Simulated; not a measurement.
**Sn: single-point calculation**

System: Sn (slab, 4 atoms in the cell).
Method: DFT, PBE, plane waves, PAW, no spin polarisation.

Figures and captions count atoms from 1; the log counts them from 0 in places.

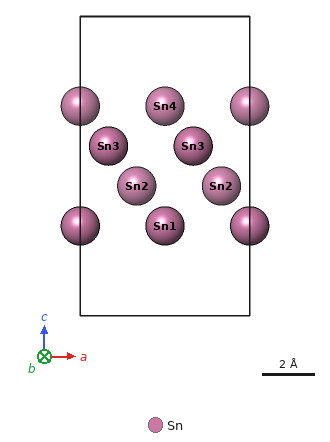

Figure 1. The structure as given in the input (spheres-only view of the 2 × 1 repeat of the cell, with the vacuum cut short, along the b axis; atoms are numbered from 1 in the order of the input). An atom can appear more than once, as a periodic image.

## Input
```yaml
crystal:
  lattice:
    - [3.3041926597, 0.0, 0.0]
    - [0.0, 5.3957240187, 0.0]
    - [0.0, 0.0, 20.6728]
  atoms:
    - { symbol: Sn, position: [0.0, 0.25, 0.3869811039] }
    - { symbol: Sn, position: [0.666666666, 0.75, 0.4623270343] }
    - { symbol: Sn, position: [0.333333333, 0.25, 0.5376729652] }
    - { symbol: Sn, position: [0.0, 0.75, 0.6130188961] }
kpoints:
  mp_grid: { grid: [10, 6, 1] }
scf:
  occupations: { method: fermi_dirac, width: 0.05 }
  algorithm: direct_min
hamiltonian:
  xc: pbe
  pseudopotentials: { kind: paw }
output:
  forces: true
  stress: true
  eigenvalues: true
  populations: true
  write_density: true
  write_potential: true
  elf: true
  volumetric_format: npy
efield:
  axis: 3
  amplitude: 0
  dipole_correction: true
```

Command:
```bash
dft run input.yaml --threads 1 --pin off --max-ram 3584MiB --backend cpu --events-out ev --progress --plain --runs-dir out
```

## Log
```
Engine: dft, x86_64-unknown-linux-gnu
Pseudopotentials: kind: paw
Pseudopotential: Sn, paw, valence charge 14, recommended cutoff 420 eV (normal), Sn.paw
Functional definition: PBE
  parameter kappa = 0.804
  parameter beta = 0.06672455060314922
  exchange = pbe_x(kappa = kappa, mu = beta*pi^2/3)
  correlation = pbe_c(beta = beta)
Crystal: 4 atoms, lattice volume = 368.565 Å³
Basis set: ecut = 420 eV, 7221 PW (Γ), exchange–correlation on 48×80×288 points (8 copies of the dense FFT grid, shifted against one another)
Bands: 34, of which v1, the nominal top of the filled ones, is band 28 counted from 1 (27 counted from 0)
Symmetry: 2 space group operations
k-points: 24 of 60 (time reversal used)
Non-local potential: Sn, projectors of the file, l = 0: 2, l = 1: 2, l = 2: 2, l = 3: 2
PAW form: soft (Blöchl's): semilocal exchange-correlation on the pseudo side does not see the compensation charge
PAW one-centre angular grid: Sn, 590 points (default); XC on 64 Gauss nodes
Initial density: superposition of atomic densities (neutral atoms: chi_scale 0, normalization atom), corrected by the library's trained network
Initial wavefunctions: pseudopotential atomic-orbital guess
Functional: x = pbe(κ = 0.804, μ = 0.2195149727645171), c = pbe(β = 0.06672455060314922)
SCF iter   1: F=—  HF=-24095.711406 eV  |F-HF|=—  |Δ(HF+E_count)|=         —  Δρ=1.13e-3  dr2=1.38e-2  ethr=1.77e-3  p=0.000 e·Å  D=3.21e-10 V/Å  ΔV_dip=-0.00 eV  dr2_dipole=5.71e-10  V_vac-E_F(+/−)=3.85/3.85 eV  ⟨swp⟩=10.3  Hψ=3463  notcnv=2
efield: sawtooth ramp at fractional position 0.9500 (placed from the atoms, in the widest stretch of the axis that holds none; the zero of the levels goes with the place), width 0.1000; the density the first Hamiltonian is built on has a dipole p = 0.000 e·Å; the dipole correction subtracts the counter field D = 3.21e-10 V/Å, which shifts the + side's vacuum level by -0.00 eV against the − side's; the planar-averaged density in the ramp window peaks in size at 1.5e-5 e/Å³
preconditioner: auto → LDOS  [metal: Δε(μ)=0.046 eV  Ē_g=18.602 eV  σ=0.050 eV  W_gap=0.22  n_scr=40 (ndim 8)  ℏωp=14.5 eV  f_vac=0.609  D(μ)=3.05/eV (n_scr^D=14)  β→1.0]
SCF iter   2: F=—  HF=-24095.711538 eV  |F-HF|=—  |Δ(HF+E_count)|=   1.31e-4  Δρ=5.21e-4  dr2=3.08e-3  ethr=2.46e-5  p=-0.002 e·Å  D=-1.10e-3 V/Å  ΔV_dip=0.02 eV  dr2_dipole=5.73e-4  V_vac-E_F(+/−)=3.82/3.80 eV  ⟨swp⟩=5.4  Hψ=2701  notcnv=0  defer=21
iter 3 solved again at ethr=1.57e-7 eV; its pass at ethr=5.49e-6 eV (dr2=8.78e-5 eV) is discarded
SCF iter   3: F=—  HF=-24095.710847 eV  |F-HF|=—  |Δ(HF+E_count)|=   6.91e-4  Δρ=1.42e-4  dr2=1.14e-4  ethr=1.57e-7  p=-0.000 e·Å  D=-1.64e-5 V/Å  ΔV_dip=0.00 eV  dr2_dipole=3.96e-7  V_vac-E_F(+/−)=3.82/3.82 eV  ⟨swp⟩=4.8  Hψ=4497  notcnv=0  defer=3
eigensolver tolerance schedule calibrated: the retry pair's looser diagonalisation under-reported the residual by θ = 0.23 (0.15/decade); ethr = c·dr2/N_el runs at the constant in force after the calibration composes with the one it found (an armed cap, an earlier calibration), c = 4.5e-2
SCF iter   4: F=—  HF=-24095.710806 eV  |F-HF|=—  |Δ(HF+E_count)|=   4.06e-5  Δρ=1.10e-5  dr2=6.31e-7  ethr=9.15e-8  p=-0.000 e·Å  D=-1.06e-6 V/Å  ΔV_dip=0.00 eV  dr2_dipole=7.05e-10  V_vac-E_F(+/−)=3.83/3.83 eV  ⟨swp⟩=3.6  Hψ=1629  notcnv=0  defer=2
SCF iter   5: F=—  HF=-24095.710807 eV  |F-HF|=—  |Δ(HF+E_count)|=   8.05e-7  Δρ=6.07e-6  dr2=1.27e-7  ethr=5.06e-10  p=0.000 e·Å  D=3.50e-7 V/Å  ΔV_dip=-0.00 eV  dr2_dipole=2.18e-11  V_vac-E_F(+/−)=3.83/3.83 eV  ⟨swp⟩=5.7  Hψ=3333  notcnv=0  defer=1
SCF iter   6: F=-24095.710807 eV  HF=-24095.710807 eV  |F-HF|=1.15e-8  |Δ(HF+E_count)|=   5.70e-8  Δρ=1.82e-6  dr2=1.17e-8  ethr=1.02e-10  p=-0.000 e·Å  D=-2.22e-8 V/Å  ΔV_dip=0.00 eV  dr2_dipole=9.12e-13  V_vac-E_F(+/−)=3.83/3.83 eV  ⟨swp⟩=4.0  Hψ=2525  notcnv=0  defer=1
SCF 1 converged in 6 iterations: F = -24095.710807 eV  dr2 = 1.17e-8
  Residual-converged pass: ⟨swp⟩=9.0  Hψ=4251  notcnv=0  max |occ|·‖R‖ = 9.3e-9 eV (tolerance 1.0e-8 eV)  dr2=1.20e-8  dr2_onsite=2.21e-9  max |Δocc| = 3.6e-9
  greatest PAW one-centre occupation: 0.991 electrons in one spin orbital (limit 2), on the Sn atom at site 3 (counted from 0), in its partial waves of l = 2
```

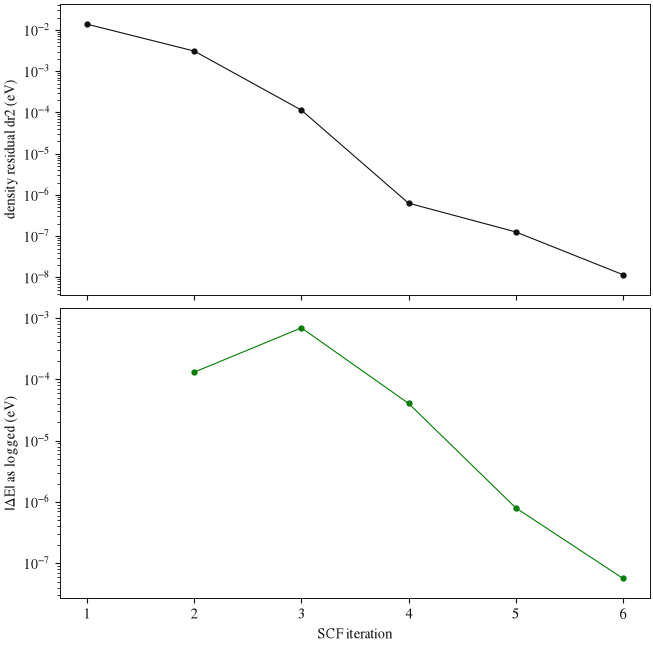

Figure 2. Convergence of the self-consistent field: density residual dr2 and size of the energy change against the SCF iteration. The residual falls at every step.

```
SCF converged after 6 iterations
Stability not checked: this state was not tested for a lower state beside it, because a direct minimisation reached the state, and no test of it is asked (direct_minimisation; see scf.lower_state_search)
Free energy (F): -24095.710807 eV
Harris-Foulkes:  -24095.710807 eV  (|F-HF|=1.15e-8)
Internal energy: -24095.685944 eV  (E = F + TS)
E sigma→0 (E₀):  -24095.698375 eV
Entropy (-TS):   -0.024863 eV (-6.216 meV/atom)
Fermi energy:    0.515835 eV
Dipole field:    D = -0.000001 V/Å  (p = -0.000003 e·Å, saw-weighted, corrected)
Work function:   Φ+ = 3.8260 eV   Φ− = 3.8260 eV
Levels:          The Fermi level and band energies are counted from a zero that moves with the ramp; work functions are not
--- Per-component energies (eV) ---
  E_band       = -897.150263
  E_kinetic    = 738.495084
  E_local      = -30660.370399  (includes V_loc(G=0)·N_el)
  E_nonlocal   = -131.223556
  E_hartree    = 15473.119950
  E_xc         = -1528.074055
  E_vxc        = -380.310898  (∫ρ·V_xc dr)
  E_paw        = -16538.288152  (= ΣΔE_a)
  E_vpaw       = -1409.984831  (= ΣTr[D̂ρ^β])
  E_aug_tail   = -0.000002  (compensation charges beyond the density's cutoff)
  E_efield     = 0.000000  (sawtooth field / dipole correction)
  E_vefield    = 0.000000  (∫n·V_field dr)
  E_ewald      = 8550.655185
  E_smearing   = -0.024863  (= −TS)
  E_closure    = 0.000000  (closes the sum)
  Σ components = -24095.710807   (vs F -24095.710807, Δ=0.00e0)
--- Forces (eV/Å), atoms counted from 1 ---
  atom   1  Sn     0.04847691     0.00000000     0.61506612
  atom   2  Sn     0.17344660     0.00000000     0.06802475
  atom   3  Sn    -0.17344705     0.00000000    -0.06802409
  atom   4  Sn    -0.04847783     0.00000000    -0.61506542
  max |Σ_I F_I| component: 1.37e-6 eV/Å
--- Stress (GPa, compression-positive) ---
       -0.929898       0.000000      -0.215936
        0.000000      -0.937876       0.000000
       -0.215936       0.000000      -1.295509
  P = ⅓ Tr σ = -1.0544 GPa (-10.544 kbar)
--- Band table (eV; the first three rows and the last of 24) ---
  k-point 0: bands = ["-21.0408", "-21.0347", "-21.0237", "-21.0173", "-21.0168", "-21.0140", "-21.0016", "-21.0014", "-20.9628", "-20.9445", "-20.9308", "-20.9211", "-20.9064", "-20.9034", "-20.8902", "-20.8819", "-20.8808", "-20.8669", "-20.8653", "-20.8266", "-9.6309", "-7.7470", "-5.6955", "-5.3210", "-2.9680", "-1.0268", "-0.8665", "-0.6568", "1.6946", "2.0733", "2.7822", "4.1080", "4.4390", "4.9933"]
  k-point 1: bands = ["-21.0409", "-21.0369", "-21.0284", "-21.0249", "-21.0141", "-21.0112", "-21.0005", "-20.9966", "-20.9660", "-20.9427", "-20.9282", "-20.9240", "-20.9162", "-20.8922", "-20.8885", "-20.8818", "-20.8789", "-20.8683", "-20.8595", "-20.8305", "-9.4859", "-7.6419", "-6.0846", "-5.7956", "-2.0908", "-1.9082", "-1.0362", "0.7677", "1.4194", "1.7578", "3.7794", "3.9919", "4.6330", "4.6797"]
  k-point 2: bands = ["-21.0431", "-21.0425", "-21.0285", "-21.0283", "-21.0179", "-21.0133", "-21.0007", "-20.9963", "-20.9530", "-20.9392", "-20.9306", "-20.9232", "-20.9172", "-20.9008", "-20.8832", "-20.8787", "-20.8776", "-20.8715", "-20.8471", "-20.8361", "-9.0536", "-7.5577", "-6.9856", "-6.1420", "-2.3915", "-1.7972", "-0.1799", "1.2781", "1.4914", "2.7992", "3.6938", "4.5292", "4.8299", "4.8567"]
  k-point 23: bands = ["-21.0333", "-21.0333", "-21.0020", "-21.0020", "-20.9912", "-20.9912", "-20.9880", "-20.9880", "-20.9578", "-20.9578", "-20.9205", "-20.9205", "-20.8997", "-20.8997", "-20.8817", "-20.8817", "-20.8417", "-20.8417", "-20.8124", "-20.8124", "-5.4693", "-5.4693", "-4.8609", "-4.8609", "-2.7220", "-2.7220", "-1.6236", "-1.6236", "0.6864", "0.6864", "1.9909", "1.9909", "3.3841", "3.3841"]
--- Löwdin populations: 4 sites ---
  site symbol       q [e]
     0     Sn     13.9613
     1     Sn     13.9688
     2     Sn     13.9688
     3     Sn     13.9613
  spilling = 0.002495 (of n_electrons = 56.000000)
```

## File populations.tsv
```
# site	symbol	l	j	q
# orbitals = lowdin
# n_electrons = 56.000000
# spilling = 0.002495
0	Sn	0_5S	-	1.788557
0	Sn	1_5P	-	2.175849
0	Sn	2_4D	-	9.996910
1	Sn	0_5S	-	1.723196
1	Sn	1_5P	-	2.249751
1	Sn	2_4D	-	9.995875
2	Sn	0_5S	-	1.723196
2	Sn	1_5P	-	2.249751
2	Sn	2_4D	-	9.995875
3	Sn	0_5S	-	1.788557
3	Sn	1_5P	-	2.175849
3	Sn	2_4D	-	9.996910
```

## File rho_z.tsv
```
# z_ang	rho[e/angstrom^3]
# format = dft-planar-average/11
# lattice	3.304192660	0.000000000	0.000000000
# lattice	0.000000000	5.395724019	0.000000000
# lattice	0.000000000	0.000000000	20.672800000
# sites	4
# site	50	0.000000000	1.348931005	7.999982965
# site	50	2.202795104	4.046793014	9.557594315
# site	50	1.101397552	1.348931005	11.115205675
# site	50	0.000000000	4.046793014	12.672817035
0.000000	4.858086e-9
0.143561	3.410356e-9
0.287122	5.908516e-9
0.430683	5.927764e-9
0.574244	1.045538e-8
0.717806	1.246248e-8
0.861367	1.969805e-8
1.004928	2.592813e-8
1.148489	3.950104e-8
1.292050	5.392399e-8
1.435611	7.870309e-8
1.579172	1.095875e-7
1.722733	1.591486e-7
1.866294	2.242690e-7
2.009856	3.204183e-7
2.153417	4.534511e-7
2.296978	6.496116e-7
2.440539	9.242124e-7
2.584100	1.316285e-6
2.727661	1.873079e-6
2.871222	2.677137e-6
3.014783	3.822175e-6
3.158344	5.451221e-6
3.301906	7.779016e-6
3.445467	1.112344e-5
3.589028	1.591004e-5
3.732589	2.273430e-5
3.876150	3.249903e-5
4.019711	4.651200e-5
4.163272	6.659742e-5
4.306833	9.529416e-5
4.450394	1.363747e-4
4.593956	1.953120e-4
4.737517	2.798582e-4
4.881078	4.009035e-4
5.024639	5.744242e-4
5.168200	8.237280e-4
5.311761	1.182198e-3
5.455322	1.697162e-3
5.598883	2.437389e-3
5.742444	3.502621e-3
5.886006	5.034079e-3
6.029567	7.226858e-3
6.173128	1.035156e-2
6.316689	1.478063e-2
6.460250	2.100861e-2
6.603811	2.967662e-2
6.747372	4.168725e-2
6.890933	5.851483e-2
7.034494	8.302347e-2
7.178056	1.212261e-1
7.321617	1.840157e-1
7.465178	2.850039e-1
7.608739	4.291378e-1
7.752300	5.937975e-1
7.895861	7.226331e-1
8.039422	7.558535e-1
8.182983	6.793923e-1
8.326544	5.383938e-1
8.470106	3.988205e-1
8.613667	3.041948e-1
8.757228	2.678423e-1
8.900789	2.901106e-1
9.044350	3.710087e-1
9.187911	5.035957e-1
9.331472	6.550830e-1
9.475033	7.634328e-1
9.618594	7.718997e-1
9.762156	6.756013e-1
9.905717	5.259201e-1
10.049278	3.873721e-1
10.192839	2.982604e-1
10.336400	2.685437e-1
10.479961	2.982604e-1
10.623522	3.873721e-1
10.767083	5.259202e-1
10.910644	6.756014e-1
11.054206	7.718998e-1
11.197767	7.634329e-1
11.341328	6.550830e-1
11.484889	5.035957e-1
11.628450	3.710086e-1
11.772011	2.901105e-1
11.915572	2.678422e-1
12.059133	3.041947e-1
12.202694	3.988205e-1
12.346256	5.383937e-1
12.489817	6.793923e-1
12.633378	7.558535e-1
12.776939	7.226331e-1
12.920500	5.937976e-1
13.064061	4.291378e-1
13.207622	2.850039e-1
13.351183	1.840157e-1
13.494744	1.212261e-1
13.638306	8.302345e-2
13.781867	5.851483e-2
13.925428	4.168726e-2
14.068989	2.967664e-2
14.212550	2.100863e-2
14.356111	1.478065e-2
14.499672	1.035157e-2
14.643233	7.226867e-3
14.786794	5.034086e-3
14.930356	3.502626e-3
15.073917	2.437393e-3
15.217478	1.697165e-3
15.361039	1.182200e-3
15.504600	8.237295e-4
15.648161	5.744254e-4
15.791722	4.009044e-4
15.935283	2.798589e-4
16.078844	1.953126e-4
16.222406	1.363752e-4
16.365967	9.529459e-5
16.509528	6.659778e-5
16.653089	4.651228e-5
16.796650	3.249926e-5
16.940211	2.273448e-5
17.083772	1.591019e-5
17.227333	1.112355e-5
17.370894	7.779112e-6
17.514456	5.451300e-6
17.658017	3.822239e-6
17.801578	2.677186e-6
17.945139	1.873114e-6
18.088700	1.316308e-6
18.232261	9.242264e-7
18.375822	6.496192e-7
18.519383	4.534545e-7
18.662944	3.204191e-7
18.806506	2.242685e-7
18.950067	1.591475e-7
19.093628	1.095860e-7
19.237189	7.870153e-8
19.380750	5.392274e-8
19.524311	3.950010e-8
19.667872	2.592739e-8
19.811433	1.969764e-8
19.954994	1.246244e-8
20.098556	1.045541e-8
20.242117	5.927729e-9
20.385678	5.908558e-9
20.529239	3.410497e-9
```

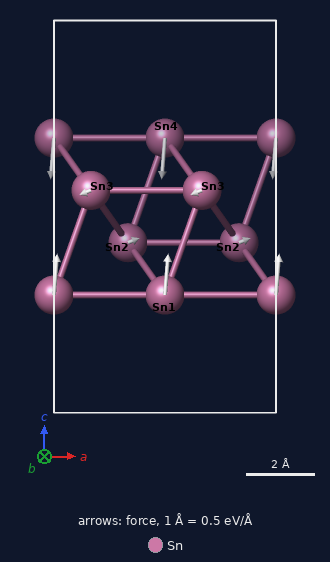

Figure 3. Forces on the atoms as white arrows (ball-and-stick view of the 2 × 1 repeat of the cell, with the vacuum cut short, along the b axis; atoms are numbered from 1 in the order of the input). The largest act on Sn1, Sn4 (0.62 eV/Å); Sn2, Sn3 (0.19 eV/Å). The geometry is not a stationary point of this energy.

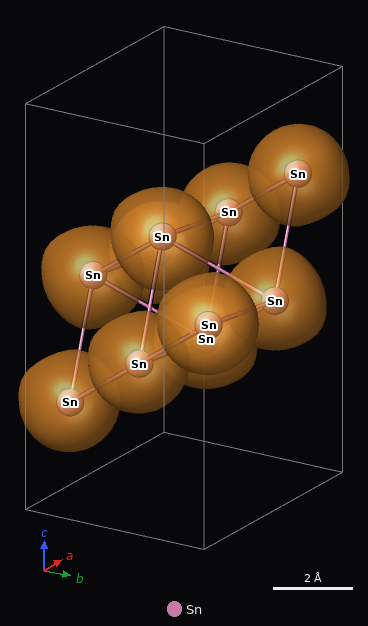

Figure 4. Isosurface of the valence pseudo-density at 0.2 e/Å³ (orange), seen at an oblique angle. Sticks mark near contacts. At this value the density breaks into separate islands; it holds about 85 % of the electrons treated as valence (semicore included). It is pinched off along the Sn–Sn (3.30 Å) contacts. On the grid the lowest density along these lines, outside the cores, is 0.15 e/Å³ (Sn–Sn, 3.30 Å). In a PAW calculation such maps are meaningful between the atoms, not at the nuclei.

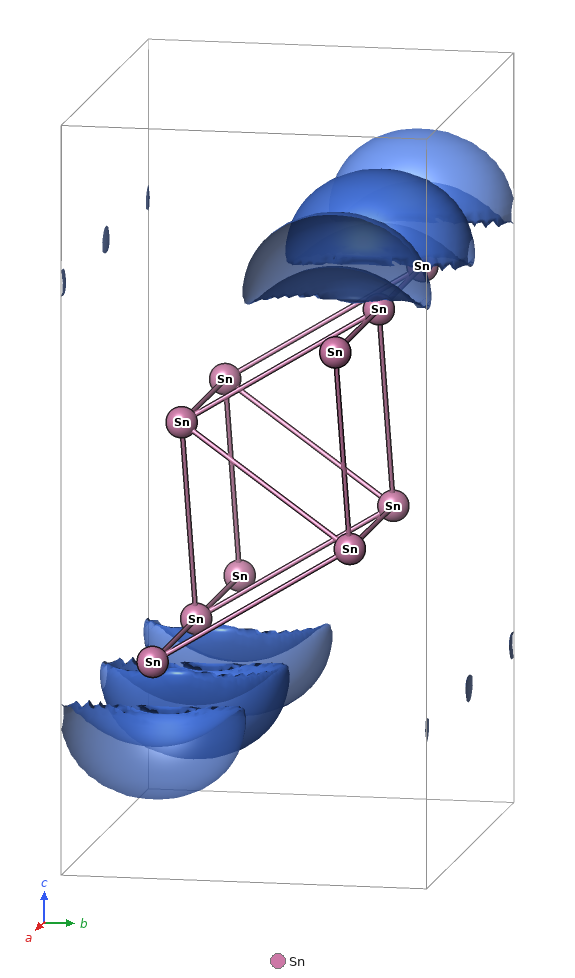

Figure 5. Isosurface of the ELF at 0.5 (blue), seen slightly off an axis. Only the valence region is drawn (cores and ρ < 0.01 e/Å³ removed). Sticks mark near contacts. Along the contacts the grid gives the following. Sn–Sn (3.30 Å): the ELF is about 0.30 at the midpoint; no shared electron pair.

## Summary

| quantity | value |
| --- | --- |
| outcome | converged |
| electrons treated | 56 |
| free energy | −24095.7108 eV |
| Fermi energy | 0.516 eV |
| largest force (length of the vector) | 0.617 eV/Å |
| hardware | 1 thread of AMD EPYC (Zen 5), 32 GiB of memory available, shared host |
| wall time | 31 s |
| peak memory | 0.84 GiB |

## Remarks

Settings chosen away from the usual ones: scf.algorithm = "direct_min".
